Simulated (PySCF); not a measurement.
## Electronic structure of C$_{4}$H$_{9}$B in real space

The calculation's input:

```
{"job": {"kind": "uv", "xc": "wB97X-D", "basis": "def2-SVPD", "nstates": 5, "ntriplets": 2}, "charge": 0, "multiplicity": 1}
B      1.427732     1.015254    -0.459420
C      0.994659    -0.327017     0.164615
C      0.040460    -1.318921    -0.590341
C     -0.454394    -0.495110     0.545850
C     -1.364003     0.663701     0.401403
H      2.305133     1.617867     0.266161
H      0.883335     1.360556    -1.598512
H      1.695404    -0.768357     0.937807
H      0.296583    -2.392620    -0.475541
H     -0.338351    -0.982406    -1.516039
H     -0.694755    -1.093399     1.410288
H     -2.388487     0.200910     0.402204
H     -1.215887     1.320071    -0.445288
H     -1.279534     1.325618     1.342392
```

Run with:

```sh
OMP_NUM_THREADS=1 python probes_run.py task.json out
```

Geometry: GFN2-xTB, normal-mode sample at 300 K.

Computed with wB97X-D/def2-SVPD, SCF density, gas phase in PySCF 2.14.0.

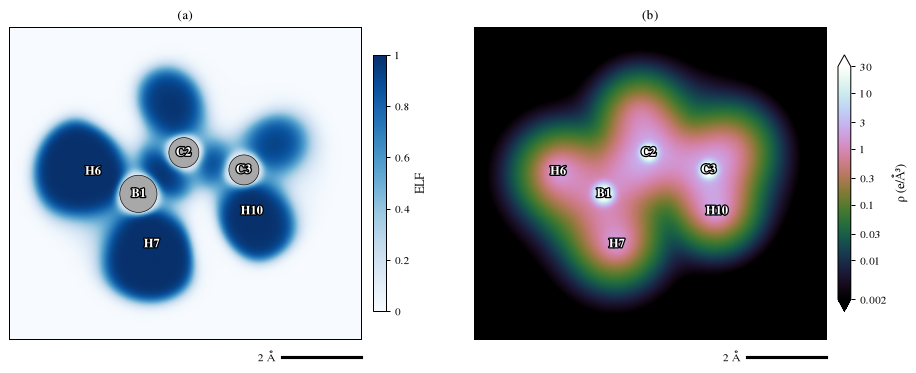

Figure 1. (a) electron localisation function; (b) total electron density on the plane of atoms B1, C2 and C3. Grey discs cover the atomic cores in the ELF map.

### Read the bonding off the picture.

The plane passes through B, C and H nuclei. C–B (1.54 Å): the density is about 1.5 e/Å³ at the midpoint; the ELF peaks at about 1 between the atoms: a shared electron pair. C–H (1.06 Å): ρ at the midpoint is about 2.1 e/Å³; the ELF climbs to about 1 towards the hydrogen, as it does in any bond to H; a covalent bond by its length. C–C (1.57 Å): the density is about 1.4 e/Å³ at the midpoint; the ELF peaks at about 0.85 between the atoms: a shared electron pair. B–H (1.29 Å): ρ is about 1.1 e/Å³ halfway; the ELF climbs to about 1 towards the hydrogen.

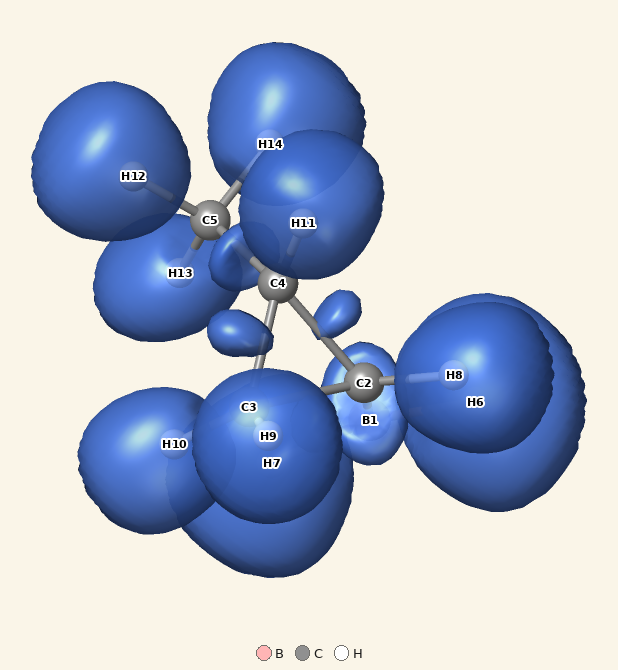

Figure 2. Isosurface of the electron localisation function at 0.85 (blue), seen at an oblique angle. Only the valence region is drawn (cores and ρ < 0.01 e/Å³ removed).

### Identify the bonds, lone pairs and shells in this picture.

The ELF exceeds this value in one region between bonded B–C atoms (shared pairs), four regions between bonded C–C atoms (shared pairs) and nine regions around hydrogen nuclei.


C–C (1.48 Å): the ELF peaks at about 0.95 between the atoms: localised, covalent bonding.

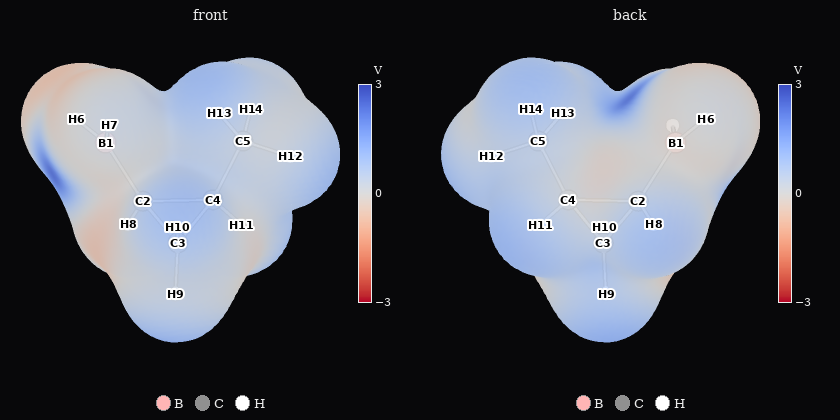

Figure 3. The electrostatic potential painted on the density surface at 0.004 e/bohr³, seen from the front and from behind; the colour scale runs from red (negative) to blue (positive).

### Describe the electrostatic potential map.

The most negative region (about −0.6 V) lies over C2, C3 and H6, the most positive (about +2.1 V) over B1.

### How polar is the molecule by this calculation?

Its dipole moment is 1.23 D.

Timing: the TDDFT wB97X-D/def2-SVPD run behind this (14 atoms in its input) needed 38 s of wall time on one thread of Arm Neoverse N1, with a peak memory of 0.81 GiB. The host was shared with other jobs.
